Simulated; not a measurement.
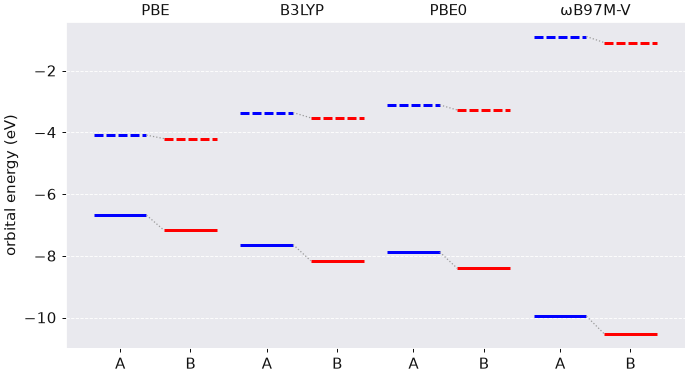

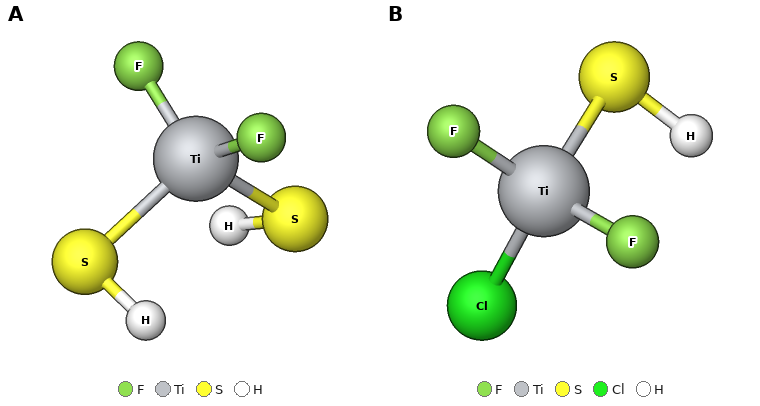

One change: A, TiH₂S₂F₂ (SMILES [F][Ti]([F])([SH])[SH]), becomes B, TiHSClF₂ (SMILES [F][Ti]([F])([SH])[Cl]). SH on Ti is replaced by Cl. HOMO (solid) and LUMO (dashed) computed in def2-TZVPP at PBE0-D4/def2-TZVP geometries, both minima by their frequencies, gas phase.

Question: What does the change do to HOMO and LUMO?

Answer: PBE: the HOMO falls by 0.49 eV, the LUMO falls by 0.11 eV, and the separation goes from 2.59 to 2.97 eV. B3LYP: the HOMO falls by 0.53 eV, the LUMO falls by 0.17 eV, and the separation goes from 4.28 to 4.63 eV. PBE0: the HOMO falls by 0.53 eV, the LUMO falls by 0.17 eV, and the separation goes from 4.77 to 5.13 eV. ωB97M-V: the HOMO falls by 0.57 eV, the LUMO falls by 0.19 eV, and the separation goes from 9.06 to 9.43 eV.

Question: Do the functionals agree on the effect?

Answer: They agree on the direction for both levels; the HOMO shift lies between −0.57 and −0.49 eV and the LUMO shift between −0.19 and −0.11 eV, while the separations themselves differ by up to 6.5 eV between functionals.
